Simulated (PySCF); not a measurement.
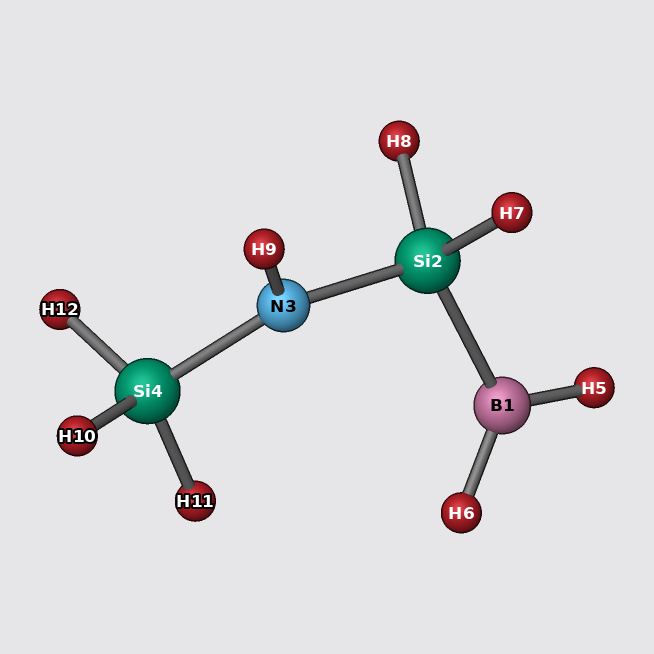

The questions are on isotropic NMR shieldings of the H atoms. Computed geometry: GFN2-xTB optimisation. No frequency run is at hand to confirm it as a minimum. Level of theory: GIAO PBE0/pcSseg-1 NMR shielding, non-relativistic, gas phase (PySCF 2.14.0).

List the isotropic NMR shieldings of the H atoms.

| atom | σ (ppm) |
| --- | --- |
| H5 | 20.99 |
| H6 | 20.56 |
| H7 | 26.35 |
| H8 | 26.21 |
| H9 | 32.38 |
| H10 | 26.88 |
| H11 | 26.70 |
| H12 | 26.91 |

The geometry is semi-empirical. Around B, Si such bond lengths and angles can be off by a tenth of an ångström or more and by several degrees, and values that hang on the shape move with them.

Timing: the PBE0/pcSseg-1 NMR shielding run behind this (12 atoms in its input) needed 11 s (wall time) on one thread of Intel Xeon Platinum 8488C, with a peak memory of 0.59 GiB. The host was shared with other jobs, which can slow a run.
